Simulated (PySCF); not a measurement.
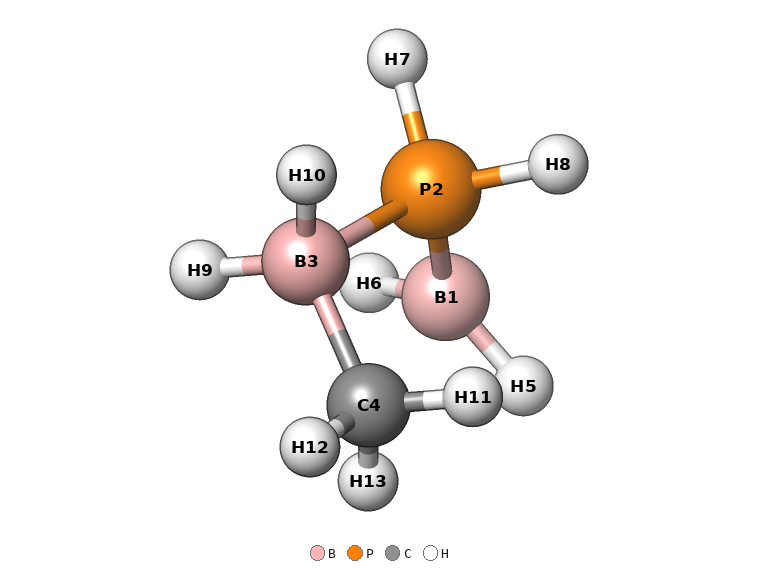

The computed structure is the end point of a GFN2-xTB optimisation. No frequency run is at hand to confirm it as a minimum. Method: B3LYP/pcJ-1 indirect spin-spin coupling, non-relativistic, gas phase (PySCF 2.14.0). Isotopes: 11B, 13C, 1H, 31P.

Give the spin–spin coupling constants of these pairs, with the number of bonds between them: B1/P2, P2/H10, P2/H5, B3/H11, B3/H7, B1/H10.

```
   pair  bonds apart  J (Hz)
 B1, P2            1    91.7
P2, H10            2   −18.2
 P2, H5            2    13.2
B3, H11            2    −5.8
 B3, H7            2     0.8
B1, H10            3    10.1
```

The geometry is semi-empirical. Around B, P such bond lengths and angles can be off by a tenth of an ångström or more and by several degrees, and values that hang on the shape move with them.

Run time: the B3LYP/pcJ-1 indirect spin-spin coupling run behind this (13 atoms in its input) took 30 s (wall time) on one thread (processor not recorded).
